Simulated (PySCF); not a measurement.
C₆H₁₀FNSi₂

```yaml
atoms:
  - { symbol: C, position_ang: [-3.0699, -0.2345, 0.8050] }
  - { symbol: C, position_ang: [-1.8511, 0.0622, 0.3707] }
  - { symbol: C, position_ang: [-1.6391, 0.9914, -0.7868] }
  - { symbol: Si, position_ang: [-0.3043, -0.6611, 1.1775] }
  - { symbol: C, position_ang: [0.7124, -1.4952, -0.1987] }
  - { symbol: F, position_ang: [0.0705, -2.5969, -0.6877] }
  - { symbol: C, position_ang: [1.8852, -1.1903, -0.7443] }
  - { symbol: Si, position_ang: [2.9983, 0.2353, -0.2599] }
  - { symbol: C, position_ang: [1.9995, 1.8172, -0.2976] }
  - { symbol: N, position_ang: [1.3861, 2.7846, -0.3225] }
  - { symbol: H, position_ang: [-3.2357, -0.9049, 1.6315] }
  - { symbol: H, position_ang: [-3.9568, 0.1799, 0.3490] }
  - { symbol: H, position_ang: [-2.5851, 1.3878, -1.1505] }
  - { symbol: H, position_ang: [-1.1451, 0.4650, -1.6039] }
  - { symbol: H, position_ang: [-0.9947, 1.8210, -0.4989] }
  - { symbol: H, position_ang: [-0.6511, -1.7160, 2.1331] }
  - { symbol: H, position_ang: [0.5459, 0.3712, 1.7796] }
  - { symbol: H, position_ang: [2.2469, -1.8403, -1.5349] }
  - { symbol: H, position_ang: [4.0519, 0.4138, -1.2641] }
  - { symbol: H, position_ang: [3.5310, 0.1204, 1.1004] }
```

Geometry: GFN2-xTB.

All numbers below come from PySCF 2.14.0, PBE0/pcSseg-1, SCF density, gas phase, non-relativistic.

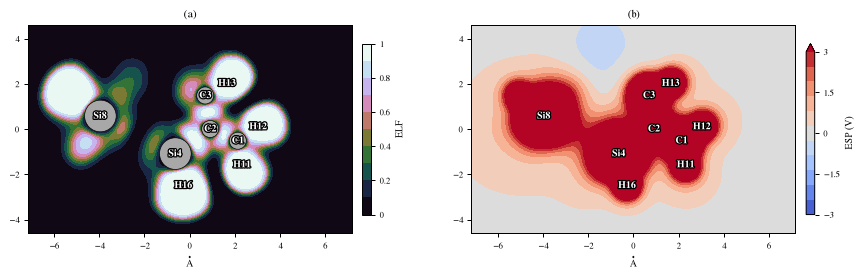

Figure 1. (a) ELF; (b) electrostatic potential on the plane of atoms C2, C3 and H13. Grey discs cover the atomic cores in the ELF map.

What do the fields say about this system?

- The plane passes through C, Si and H nuclei.
- C–C (1.33 Å): the ELF peaks at about 0.95 between the atoms: a multiple bond.
- C–Si (1.89 Å): the ELF peaks at about 0.95 between the atoms, as expected for localised, covalent bonding.
- C–H (1.08 Å): the ELF climbs to about 1 towards the hydrogen, as it does in any bond to H; a covalent bond by its length.
- C–C (1.50 Å): the ELF peaks at about 0.95 between the atoms: localised, covalent bonding.
- Si–H (1.46 Å): the ELF climbs to about 1 towards the hydrogen.
- In this plane, outside the dense part of the molecule, the potential is most negative (−0.4 V) near N10, which lies off the plane.

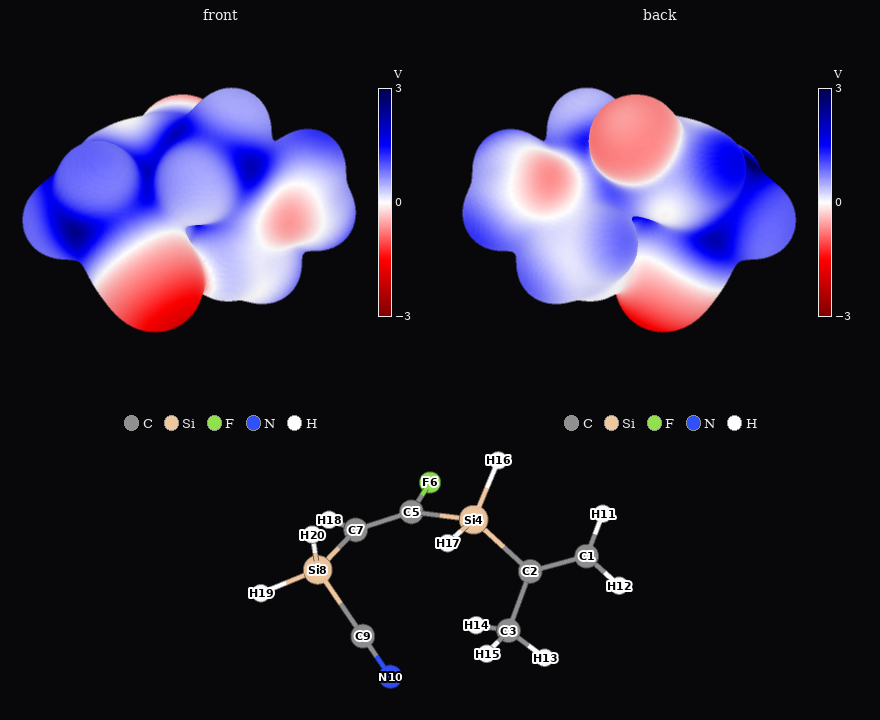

Figure 2. The electrostatic potential painted on the density surface at 0.004 e/bohr³, seen from the front and from behind; red is negative and blue positive. The bare structure is drawn below in the same view.

Where is the surface potential most negative and most positive?

The most negative region (about −1.8 V) lies over N10, the most positive (about +2.5 V) over Si8. N10 is a likely acceptor of a hydrogen bond.

The PBE0/pcSseg-1 NMR shielding run behind this (20 atoms in its input) took 2 min of wall time on one thread of Arm Neoverse N1, with a peak memory of 1.1 GiB. The host was shared with other jobs, which can slow a run.
